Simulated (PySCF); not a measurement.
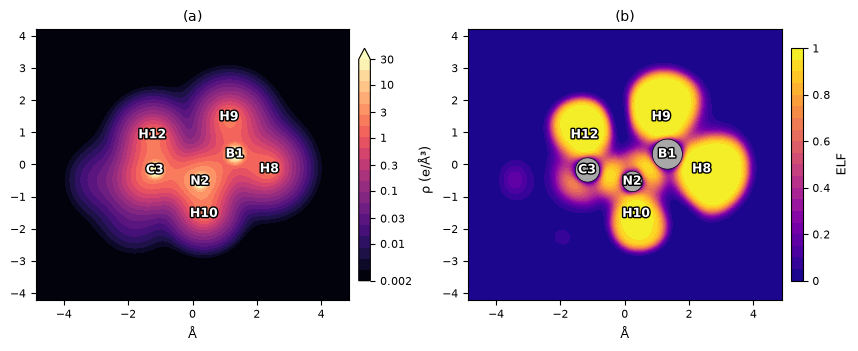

Figure. C2H13BN2Si2. (a) total electron density; (b) ELF on the plane of atoms H8, B1 and H9. Grey discs cover the atomic cores in the ELF map.

Geometry: GFN2-xTB.

Theory: WP04/pcSseg-1, SCF density, in a tetrahydrofuran solvent model, non-relativistic in PySCF.

The calculation's input:

```
{"job": {"xc": "WP04", "basis": "pcSseg-1", "solvent": "tetrahydrofuran", "kind": "nmr", "pop": true}, "charge": 0, "multiplicity": 1}
B      2.401952     0.242189    -0.799717
N      1.798052    -0.093859     0.391341
C      0.885915    -1.182310     0.639211
C     -0.490649    -0.684773     1.104370
N     -1.162448     0.149348     0.135147
Si    -1.844813    -0.635165    -1.256265
Si    -0.860943     1.859871     0.140556
H      3.113473     1.172515    -0.827580
H      2.213996    -0.424933    -1.744743
H      1.942333     0.467534     1.219034
H      1.293296    -1.850036     1.411561
H      0.767587    -1.749819    -0.285382
H     -0.367438    -0.121906     2.035143
H     -1.113373    -1.559506     1.318889
H     -2.364655    -1.918805    -0.774698
H     -2.912800     0.237363    -1.733907
H     -0.870999    -0.871824    -2.328313
H     -2.125081     2.490788    -0.239438
H      0.202282     2.284481    -0.772704
H     -0.510835     2.199524     1.523339
```

Launched as:

```sh
OMP_NUM_THREADS=1 python ens_run.py task.json out
```

### Read the bonding off the picture.

The section cuts through B, N, C and H sites.
B–N (1.38 Å): ρ is about 2 e/Å³ halfway; the ELF peaks at about 0.90 between the atoms: a short, strongly polar bond.
C–N (1.44 Å): ρ at the midpoint is about 2 e/Å³; the ELF peaks at about 0.95 between the atoms, as expected for a covalent bond.
N–H (1.01 Å): ρ at the midpoint is about 2.9 e/Å³; the ELF climbs to about 1 towards the hydrogen, as it does in any bond to H: a covalent bond by its length.
C–H (1.09 Å): the density is about 2.1 e/Å³ at the midpoint; the ELF climbs to about 1 towards the hydrogen: a covalent bond by its length.
B–H (1.17 Å): ρ at the midpoint is about 1.3 e/Å³; the ELF climbs to about 1 towards the hydrogen; a covalent bond by its length.

Time and hardware: the WP04/pcSseg-1 NMR shielding run behind this (20 atoms in its input) took 31 s of wall time on one thread of Intel Xeon 6975P-C, with a peak memory of 1.1 GiB. The host was shared, so the time is rough.
